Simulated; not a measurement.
## MgI2 monolayer (1T): phonon inputs changed

Aim: a phonon run on MgI2 monolayer (1T) at the usual settings, then tests of other inputs against it.

Calculated with an electronic-structure code; DFT PBE, scalar-relativistic, plane waves, PAW.

**1. The structure**

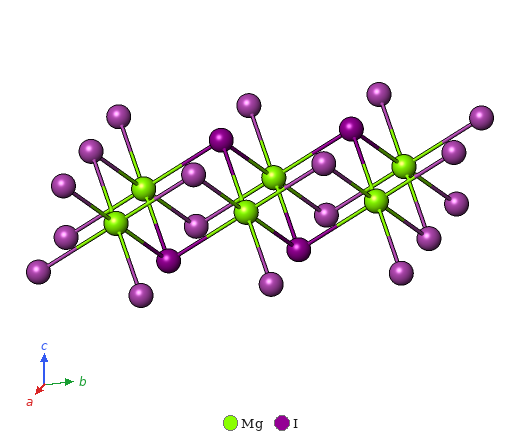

The cell as given, slightly off an axis (magnesium green, iodine purple). 1×2×1 cells are drawn. Some periodic images of atoms are drawn too.

The cell holds 3 atoms: 1 Mg and 2 I. Cell: a = 4.206 Å, b = 4.206 Å, c = 30.400 Å, α = 90.0°, β = 90.0°, γ = 120.0°. Vacuum lies along c.

**2. Linear response at the zone centre**

The cell comes from relaxations at this level that are not shown. The zone centre comes first: it holds the modes that light can see, as far as symmetry allows. The response to a homogeneous field gives the Born charges and the dielectric tensor, and its change with displacement the Raman tensors.

File input.yaml:

```yaml
crystal:
  lattice:
    - [4.2062298052, 0.0, 0.0]
    - [-2.1031149026, 3.6427018655, 0.0]
    - [0.0, 0.0, 30.4]
  atoms:
    - { symbol: Mg, position: [0.0, 0.0, 0.3289473684] }
    - { symbol: I, position: [0.3333333333, 0.6666666667, 0.3839861449] }
    - { symbol: I, position: [0.6666666667, 0.3333333333, 0.2739085919] }
  periodic: [true, true, false]
kpoints:
  mp_grid: { grid: [6, 6, 1] }
hamiltonian:
  xc: pbe
scf:
  occupations: { method: fixed }
output:
  eigenvalues: true
phonons:
  method: dfpt
  dielectric: true
  raman: true
```

Run with:

```bash
> dft run input.yaml --threads 8 --pin off --max-ram 14336MiB --backend cpu --events-out ev --progress --plain --runs-dir out
```

Numbers of over 12 decimals in the logs are rounded to 6 here.

The log of the run:

```text
Warning: phonons.dielectric: true without phonons.rigid_motions: the static dielectric tensor ε⁰ will be withheld (ε∞, Z* and the rows of modes are given); for a crystal or a slab, whose only rigid motions are the translations, set phonons.rigid_motions: translations
Warning: crystal.symmetry: narrowed to the stabiliser of the run's FFT grids — unitary ops 12 → 6. A phonons.method: dfpt run fills in the rows of the dynamical matrix that it does not solve by its symmetry operations, which is exact only for operations that map its FFT grids onto themselves: filled in by any other, the frequencies could depend on the order in which like atoms are typed, or, by more than the grids' own error, on where the crystal sits among the grids' points. Excluded: 6 operations. The run can therefore solve more perturbations, solve them on more k-points, or both, and cost more. [rest of the remark cut]
Engine: dft, x86_64-unknown-linux-gnu
Pseudopotentials: kind: paw
Pseudopotential: Mg, paw, valence charge 10, recommended cutoff 420 eV (normal), Mg.paw
Pseudopotential: I, paw, valence charge 17, recommended cutoff 420 eV (normal), I.paw
Functional definition: PBE
  parameter kappa = 0.804
  parameter beta = 0.066725
  exchange = pbe_x(kappa = kappa, mu = beta*pi^2/3)
  correlation = pbe_c(beta = beta)
Crystal: 3 atoms, lattice volume = 465.790 Å³
Basis set: ecut = 420 eV, 8975 PW (Γ), exchange–correlation on 60×60×432 points (8 copies of the dense FFT grid, shifted against one another)
Bands: 27, of which v1, the nominal top of the filled ones, is band 22 counted from 1 (21 counted from 0)
Symmetry: 12 space group operations
k-points: 13 of 36 (irreducible under 2 space group operations, time reversal used)
Non-local potential: Mg, projectors of the file, l = 0: 3, l = 1: 2, l = 2: 1
Non-local potential: I, projectors of the file, l = 0: 2, l = 1: 2, l = 2: 2, l = 3: 2
PAW form: soft (Blöchl's): semilocal exchange-correlation on the pseudo side does not see the compensation charge
PAW one-centre angular grid: Mg, 110 points (default); XC on 64 Gauss nodes
PAW one-centre angular grid: I, 590 points (default); XC on 64 Gauss nodes
Initial density: superposition of atomic densities (neutral atoms: chi_scale 0, normalization atom), corrected by the library's trained network
Initial wavefunctions: pseudopotential atomic-orbital guess
Functional: x = pbe(κ = 0.804, μ = 0.219515), c = pbe(β = 0.066725)
SCF iter   1: F=—  HF=-16952.817449 eV  |F-HF|=—  |Δ(HF+E_count)|=         —  Δρ=4.51e-4  dr2=2.11e-3  ethr=1.77e-3  ⟨swp⟩=9.3  Hψ=2002  notcnv=0  defer=38
preconditioner: auto → Resta (q_TF=auto, 1.841 Å⁻¹)  ε∞=1.5  [insulator: Δε(μ)=3.642 eV  Ē_g=10.072 eV  n_scr=58 (ndim 8)  ℏωp=6.9 eV  f_vac=0.760  ε∞_Penn≈1.5  vacuum switching on, ρ_ref=7.4e-3 e/Å³]
SCF iter   2: F=—  HF=-16952.814494 eV  |F-HF|=—  |Δ(HF+E_count)|=   2.95e-3  Δρ=2.26e-4  dr2=2.82e-4  ethr=4.80e-6  ⟨swp⟩=5.7  Hψ=989  notcnv=0  defer=39
SCF iter   3: F=—  HF=-16952.814710 eV  |F-HF|=—  |Δ(HF+E_count)|=   2.16e-4  Δρ=8.62e-5  dr2=4.45e-5  ethr=6.41e-7  ⟨swp⟩=3.4  Hψ=740  notcnv=0  defer=38
SCF iter   4: F=—  HF=-16952.814785 eV  |F-HF|=—  |Δ(HF+E_count)|=   7.51e-5  Δρ=2.17e-5  dr2=4.01e-6  ethr=1.01e-7  ⟨swp⟩=4.2  Hψ=769  notcnv=0  defer=37
SCF iter   5: F=—  HF=-16952.814725 eV  |F-HF|=—  |Δ(HF+E_count)|=   6.01e-5  Δρ=5.20e-6  dr2=4.33e-7  ethr=9.11e-9  ⟨swp⟩=3.0  Hψ=533  notcnv=0  defer=38
SCF iter   6: F=—  HF=-16952.814725 eV  |F-HF|=—  |Δ(HF+E_count)|=   2.55e-7  Δρ=1.23e-6  dr2=5.62e-9  ethr=9.84e-10  ⟨swp⟩=3.0  Hψ=500  notcnv=0  defer=39
SCF iter   7: F=—  HF=-16952.814725 eV  |F-HF|=—  |Δ(HF+E_count)|=   9.75e-8  Δρ=3.08e-7  dr2=6.83e-10  ethr=1.28e-11  ⟨swp⟩=4.2  Hψ=758  notcnv=0  defer=37
SCF iter   8: F=-16952.814725 eV  HF=-16952.814725 eV  |F-HF|=2.73e-10  |Δ(HF+E_count)|=   6.69e-9  Δρ=4.57e-8  dr2=8.54e-12  ethr=1.00e-12  ⟨swp⟩=32.5  Hψ=3886  notcnv=0
SCF 1 converged in 8 iterations: F = -16952.814725 eV  dr2 = 8.54e-12
  greatest PAW one-centre occupation: 1.000 electrons in one spin orbital (limit 2), on the Mg atom at site 0 (counted from 0), in its partial waves of l = 0
DFPT response loops at Γ: preconditioner auto → none (the input reference at scf.mixing.eps_inf says where Resta's filter doesn't serve); β = 0.50; Broyden in place of MSR1
── the response to a field inside a basis, on 14×14×2 k-points: an SCF that follows is theirs, and a resumed run solves both again ──
Bands: 23, of which v1, the nominal top of the filled ones, is band 22 counted from 1 (21 counted from 0)
k-points: 105 of 392 (irreducible under 2 space group operations, time reversal used)
Initial density: handed on by an earlier stage of this run
Initial wavefunctions: pseudopotential atomic-orbital guess (no wavefunctions were taken with the density)
Eigensolver: Dense (105 Hₖ)
SCF iter   1: F=—  HF=-16952.808344 eV  |F-HF|=—  |Δ(HF+E_count)|=         —  Δρ=3.32e-5  dr2=2.20e-6  ethr=1.00e-1
preconditioner: auto → Resta (q_TF=auto, 1.841 Å⁻¹)  ε∞=1.7  [insulator: Δε(μ)=3.680 eV  Ē_g=8.181 eV  n_scr=58 (ndim 8)  ℏωp=6.9 eV  f_vac=0.761  ε∞_Penn≈1.7  vacuum switching on, ρ_ref=4.9e-3 e/Å³]
SCF iter   2: F=—  HF=-16952.808347 eV  |F-HF|=—  |Δ(HF+E_count)|=   2.82e-6  Δρ=1.71e-5  dr2=5.04e-7  ethr=5.00e-9
SCF iter   3: F=—  HF=-16952.808348 eV  |F-HF|=—  |Δ(HF+E_count)|=   1.20e-6  Δρ=3.09e-6  dr2=9.85e-8  ethr=1.15e-9
SCF iter   4: F=—  HF=-16952.808348 eV  |F-HF|=—  |Δ(HF+E_count)|=   1.38e-8  Δρ=7.41e-7  dr2=2.78e-9  ethr=2.24e-10
SCF iter   5: F=—  HF=-16952.808348 eV  |F-HF|=—  |Δ(HF+E_count)|=   5.04e-9  Δρ=2.33e-7  dr2=2.01e-10  ethr=6.32e-12
SCF iter   6: F=-16952.808348 eV  HF=-16952.808348 eV  |F-HF|=3.64e-11  |Δ(HF+E_count)|=  6.08e-10  Δρ=3.75e-8  dr2=5.05e-12  ethr=1.00e-12
SCF 1 converged in 6 iterations: F = -16952.808348 eV  dr2 = 5.05e-12
DFPT response loops at Γ: mixed as the last ones told, above
DFPT response loops at Γ: mixed as the last ones told, above
SCF converged after 8 iterations
Free energy (F): -16952.814725 eV
Harris-Foulkes:  -16952.814725 eV  (|F-HF|=2.73e-10)
Internal energy: -16952.814725 eV  (E = F + TS)
E sigma→0 (E₀):  -16952.814725 eV
Fermi energy:    -6.470262 eV
--- Per-component energies (eV) ---
  E_band       = -1617.288823
  E_kinetic    = 453.027088
  E_local      = -71988.977704  (includes V_loc(G=0)·N_el)
  E_nonlocal   = -85.662530
  E_hartree    = 35581.205417
  E_xc         = -284.716003
  E_vxc        = -294.060976  (∫ρ·V_xc dr)
  E_paw        = -9926.412887  (= ΣΔE_a)
  E_vpaw       = -864.025488  (= ΣTr[D̂ρ^β])
  E_aug_tail   = -0.000019  (compensation charges beyond the density's cutoff)
  E_ewald      = 29298.721913
  E_smearing   = -0.000000  (= −TS)
  E_closure    = -0.000000  (closes the sum)
  Σ components = -16952.814725   (vs F -16952.814725, Δ=0.00e0)
--- Band table (eV; the first three rows and the last of 13) ---
  k-point 0: bands = [... 18 lower, -6.7393, -6.7393, -6.4703, -6.4703, -2.4790, -1.5628 (-1.5628°), -0.3940 (-0.3995°), -0.3360, ... 1 higher]
  k-point 1: bands = [... 18 lower, -7.1919, -7.0172, -6.9115, -6.5429, -1.8466, -0.9817 (-0.9818°), -0.3127 (-0.3133°), -0.2865, ... 1 higher]
  k-point 2: bands = [... 18 lower, -7.8503, -7.4194, -6.9596, -6.7636, -2.3929, -0.9374, -0.3768 (-0.3768°), 0.5098, ... 1 higher]
  k-point 12: bands = [... 18 lower, -8.1770, -7.7645, -7.2573, -6.9491, -2.1773, -0.3381, 0.0323, 0.2673, ... 1 higher]
  ° read free of the cell's end (the report's vacuum.weakly_bound_levels)
--- Phonons (Γ-DFPT): 6 representative perturbations + reference, on 13 of 36 k-points (Σ response iterations 28) ---
  ASR residual: 7.316e-5 → 0.000e0 eV/Å²; symmetrization residual: 4.250e-5 eV/Å²
  The last average, over the group as it would stand without the narrowing to the FFT grids, took up to 3.459e-6 eV/Å² of the zone centre's force constants
  ASR residual per site (eV/Å²): 2.36e-5 6.95e-5 7.32e-5
  Γ frequencies (cm⁻¹): 0.00 0.00 0.00 58.57 58.57 100.76 160.73 160.73 277.58
  ε∞ (high-frequency dielectric tensor):
        1.761910     0.000000     0.000000
        0.000000     1.761910     0.000000
        0.000000     0.000000     1.170527
  α∞ (the layer's polarisability for a field applied outside it; Å, Gaussian; ε∞ is over the cell's 30.400 Å):
        1.843177     0.000000     0.000000
        0.000000     1.843177     0.000000
        0.000000     0.000000     0.412532
  ε⁰ (static dielectric tensor): not given — the deck does not say what the cell's rigid motions are, and on a molecule in a box or a wire the rigid rotations would enter the sum over the modes at Γ. For a crystal or a slab, whose only rigid motions are the translations, set phonons.rigid_motions: translations.
  Born effective charges Z* (e; rows j = field, columns β = displacement):
    site 0:
         2.52935   -0.00000   -0.00000
         0.00000    2.52935   -0.00000
         0.00000   -0.00000    0.41244
    site 1:
        -1.26468    0.00000    0.00000
         0.00000   -1.26468    0.00000
        -0.00000    0.00000   -0.20622
    site 2:
        -1.26468   -0.00000   -0.00000
        -0.00000   -1.26468    0.00000
        -0.00000    0.00000   -0.20622
  Z* charge neutrality: 1.151e-3 e pre-enforcement
  solved inside a basis spanned on kpoints, on 14×14×2 k-points: ε∞ is read to err by 3.7e-3, Z* by 1.8e-2 e (field_mesh: kpoints solves on kpoints); Z* is corrected for what the basis lacks
  Raman tensors (in the event stream and the table raman_tensors.tsv): an entry may err by 2.7e-2 Å², one of the second-order susceptibility by 8.3e-20 pm/V (basis, points and sum rule); their sum over the sites missed zero by 1.110e-16 Å² ahead of its enforcement
  optical modes at Γ without the LO–TO term, one row a degenerate level:
      ω (cm⁻¹)  modes    IR ((D/Å)²/amu)  static Raman (Å⁴/amu)  depolarisation
         58.57      2             0.0000                 0.1940           0.750
        100.76      1             0.0000                 8.6448           0.065
        160.73      2            13.3086                 0.0000               —
        277.58      1             0.1769                 0.0000               —
```

Wall time 7.4 min (8 threads of Intel Xeon 6975P-C (Granite Rapids), shared host); peak memory 3.7 GiB; 38 min of CPU time.

Numbers from this step:

| Property | Result |
| --- | --- |
| gap on the k-mesh | 3.658 eV |
| sum-rule residual before enforcement | 7.32e-5 eV/Å² |
| miss of the charge sum rule | 0.001151 e |
| estimated error of the dielectric tensor | 0.003651 |
| estimated error of the Born charges | 0.01832 e |
| point group | -3m |
| area per atom | 5.107 Å² |
| highest optical mode at the zone centre (no LO-TO term) | 277.6 cm⁻¹ |
| lowest optical zone-centre mode | 58.57 cm⁻¹ |
| largest Born charge (third of the trace) | 1.824 e |

Without the LO-TO term. Patterns of degenerate modes are one choice out of their space. Modes at Γ, with each element's share of the kinetic energy:

| mode | frequency (cm⁻¹) | symmetry | Mg % | I % |
| --- | --- | --- | --- | --- |
| 1 | 0.0 | acoustic | 9 | 91 |
| 2 | 0.0 | acoustic | 9 | 91 |
| 3 | 0.0 | acoustic | 9 | 91 |
| 4 | 58.6 | Eg | 0 | 100 |
| 5 | 58.6 | Eg | 0 | 100 |
| 6 | 100.8 | A1g | 0 | 100 |
| 7 | 160.7 | Eu | 91 | 9 |
| 8 | 160.7 | Eu | 91 | 9 |
| 9 | 277.6 | A2u | 91 | 9 |

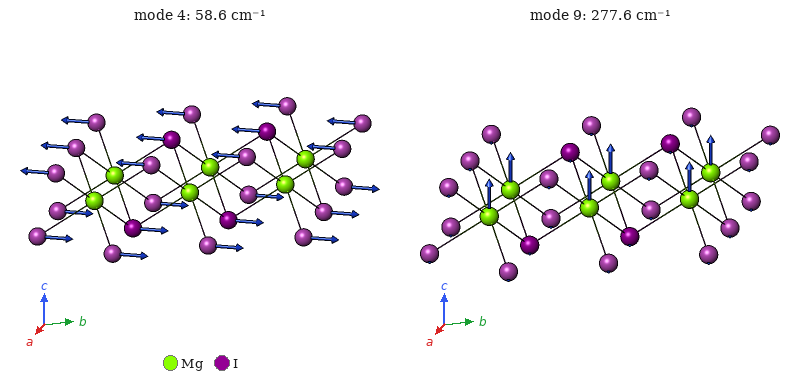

Displacement patterns of modes 4 and 9 at Γ; arrows are exaggerated. 1×2×1 cells are drawn. Some periodic images of atoms are drawn too.

Before it was imposed, the acoustic sum rule was missed by 7.3e-5 eV/Å² and the charge sum rule by 0.0012 e. Small misses are needed for a sound result but don't prove that mesh and cutoff are converged. The lowest optical mode is real, 58.6 cm⁻¹.

**3. Phonons on a q mesh**

Stability and thermal properties need the whole zone. Linear response on a 3×3×1 q mesh gives force constants as far as a supercell of that size would, and the tensors from the zone-centre run are typed in so that the long-range dipole term is interpolated apart.

input.yaml, the sections that differ from step 2:

```yaml
phonons:
  method: dfpt
  qmesh: [3, 3, 1]
  temperatures: { t_max: 1000, t_step: 50 }
  qpath:
    path:
      - [0.0, 0.0, 0.0]
      - [0.5, 0.0, 0.0]
      - [0.33333333, 0.33333333, 0.0]
      - [0.0, 0.0, 0.0]
    npoints: 10
  isolated: true
  non_analytic_term:
    high_frequency_dielectric_tensor: [[1.7619, 0.0, 0.0], [0.0, 1.7619, 0.0], [0.0, 0.0, 1.1705]]
    born_effective_charges:
      - { species: Mg, tensor: [[2.5294, 0.0, 0.0], [0.0, 2.5294, 0.0], [0.0, 0.0, 0.4124]] }
      - { species: I, tensor: [[-1.2647, 0.0, 0.0], [0.0, -1.2647, 0.0], [0.0, 0.0, -0.2062]] }
      - { species: I, tensor: [[-1.2647, 0.0, 0.0], [0.0, -1.2647, 0.0], [0.0, 0.0, -0.2062]] }
    source: "zone-centre run at this cell"
# crystal, kpoints, hamiltonian, scf, output: as in step 2
```

The log of the run:

```text
Warning: phonons: the dynamical matrix that this run interpolates holds no multipole term above the dipole-dipole one, and a site of this crystal is no centre of inversion, so its interpolated transverse optical and acoustic branches and sound speeds can stay off near Gamma, and the density of states and the thermodynamics with them. What a run solves at a wave vector of phonons.qpoints, Gamma apart, where the deck admits one, is free of this, and under fd what a larger phonons.supercell samples
[...]
Crystal: 3 atoms, lattice volume = 465.790 Å³
Basis set: ecut = 420 eV, 8975 PW (Γ), exchange–correlation on 60×60×432 points (8 copies of the dense FFT grid, shifted against one another)
Bands: 27, of which v1, the nominal top of the filled ones, is band 22 counted from 1 (21 counted from 0)
Symmetry: 12 space group operations
k-points: 7 of 36 (irreducible under 6 space group operations, time reversal used)
[...]
SCF iter   1: F=—  HF=-16952.817958 eV  |F-HF|=—  |Δ(HF+E_count)|=         —  Δρ=4.53e-4  dr2=2.12e-3  ethr=1.77e-3  ⟨swp⟩=9.0  Hψ=1018  notcnv=0  defer=20
[...]
SCF iter   8: F=-16952.814725 eV  HF=-16952.814725 eV  |F-HF|=4.15e-10  |Δ(HF+E_count)|=   6.41e-9  Δρ=3.97e-8  dr2=6.15e-12  ethr=1.00e-12  ⟨swp⟩=29.9  Hψ=2099  notcnv=0
SCF 1 converged in 8 iterations: F = -16952.814725 eV  dr2 = 6.15e-12
[...]
NSCF: frozen V_eff on 7 k-points
[...]
DFPT response loops at q = (0, 0, 0) (fractional): preconditioner auto → none (the input reference at scf.mixing.eps_inf says where Resta's filter doesn't serve); β = 0.50; Broyden in place of MSR1
[...]
SCF converged after 8 iterations
Free energy (F): -16952.814725 eV
[...]
Internal energy: -16952.814725 eV  (E = F + TS)
E sigma→0 (E₀):  -16952.814725 eV
Fermi energy:    -6.470259 eV
[...]
--- Band table (eV; the first three rows and the last of 7) ---
  k-point 0: bands = [... 18 lower, -6.7393, -6.7393, -6.4703, -6.4703, -2.4790, -1.5628 (-1.5628°), -0.3940 (-0.3995°), -0.3359, ... 1 higher]
  k-point 1: bands = [... 18 lower, -7.1919, -7.0172, -6.9115, -6.5429, -1.8466, -0.9817 (-0.9818°), -0.3127 (-0.3133°), -0.2864, ... 1 higher]
  k-point 2: bands = [... 18 lower, -7.8503, -7.4194, -6.9596, -6.7636, -2.3929, -0.9374, -0.3768 (-0.3768°), 0.5098, ... 1 higher]
  k-point 6: bands = [... 18 lower, -8.7689, -8.2645, -7.1454, -7.1454, -2.0189, 0.0595, 0.0595, 1.4720, ... 1 higher]
  ° read free of the cell's end (the report's vacuum.weakly_bound_levels)
--- Phonons (Γ-DFPT): 6 representative perturbations + reference (Σ response iterations 24) ---
  ASR residual: 6.383e-5 → 0.000e0 eV/Å²; symmetrization residual: 1.868e-5 eV/Å²
[...]
ASR residual per site (eV/Å²): 2.75e-6 6.38e-5 6.34e-5
  Γ frequencies (cm⁻¹): 0.00 0.00 0.00 58.57 58.57 100.76 160.73 160.73 277.58
--- Phonons (arbitrary-q DFPT): 3 irreducible q on the 3×3×1 mesh ---
  q = [0.0000, 0.0000, 0.0000] (star 1, of the zone-centre solve; hermiticity 5.94e-6, symmetrization 2.74e-11, taken by the last average 2.66e-6): 0.00 0.00 0.00 58.57 58.57 100.76 160.73 160.73 277.58
  q = [0.0000, 0.3333, 0.0000] (star 6, 9 solved perturbations on 21 of 36 k-point pairs; hermiticity 1.24e-5, symmetrization 9.77e-10, taken by the last average 3.53e-6): 38.67 46.73 62.74 70.38 89.80 97.16 159.89 174.64 243.72
  q = [0.3333, 0.3333, 0.0000] (star 2, 6 solved perturbations in 93 linear systems a pass and spin channel, the states on 21 of 36 k-point pairs; hermiticity 3.34e-6, symmetrization 2.62e-7, taken by the last average 4.89e-6): 61.20 66.35 66.35 85.77 85.77 93.84 153.91 198.86 198.86
  sum rule: each row above includes the acoustic sum rule's correction from the zone centre's row sums; it moved no ω² by more than (0.37 cm⁻¹)²
  mesh force constants: q→R imaginary residual 1.27e-16; ASR residual 6.383e-5 → 0.000e0 eV/Å²; symmetrization residual 3.553e-15 eV/Å²
  interpolated dispersion: 31 rows × 9 modes
  density of states and harmonic sums: on the 18×18×1 q-mesh, interpolated from the force constants of a 3×3×1 supercell (with the dipole–dipole term of supplied tensors)
  largest difference from the sums on the solved wave vectors: F 8.99e-2 eV, S 1.13e-4 and C_V 2.31e-5 eV/K
  zero-point energy: 0.060831 eV/cell   skipped modes (ω ≤ 0): 6, of them read as no rigid motion or as one in doubt: 3 (5.556e-2 modes/cell left out, lowest -6.33 cm⁻¹)   left out of the sums: 7.20e-3 of the cell's modes: C_V's classical limit lies that fraction below 3 k_B per atom; for a crystal, a wire or a layer, F and S can be off by more, and a phonons.interpolated_qmesh denser along its periods is the remedy for the sampling
```

Elapsed: 58 s, on 8 threads; peak memory 1.9 GiB.

Numbers from this step:

- sum-rule residual before enforcement: 6.38e-5 eV/Å²
- lowest frequency on the path: -6.096 cm⁻¹
- highest frequency on the path or at a solved wavevector: 277.6 cm⁻¹
- lowest mode on the q mesh (acoustic modes at Γ apart): 38.67 cm⁻¹

Frequencies (cm⁻¹) solved at each irreducible wavevector; negative means imaginary. Frequencies by wavevector, by row:

| q in reciprocal lattice units | star | mode 1 | mode 2 | mode 3 | mode 4 | mode 5 | mode 6 | mode 7 | mode 8 | mode 9 |
| --- | --- | --- | --- | --- | --- | --- | --- | --- | --- | --- |
| 0 0 0 | 1 | 0 | 0 | 0 | 58.6 | 58.6 | 100.8 | 160.7 | 160.7 | 277.6 |
| 0 0.3333 0 | 6 | 38.7 | 46.7 | 62.7 | 70.4 | 89.8 | 97.2 | 159.9 | 174.6 | 243.7 |
| 0.3333 0.3333 0 | 2 | 61.2 | 66.3 | 66.3 | 85.8 | 85.8 | 93.8 | 153.9 | 198.9 | 198.9 |

Symmetry leaves 3 wavevectors to solve. The lowest mode among them, the acoustic zeros apart, lies at q = (0, 0.333, 0) and is real, 38.7 cm⁻¹. Between them the interpolated path dips to 6i cm⁻¹.

[end of part 1 of 2]

[Logs are printed without paths, hosts, clocks, repeated set-up lines and the standing remarks that a program may print on its own settings, such as how far it seeks lower states.]

[Hosts, paths, dates, database ids (printed as entryN), source tags and the programs' standing remarks are cut or masked in the printed files.]
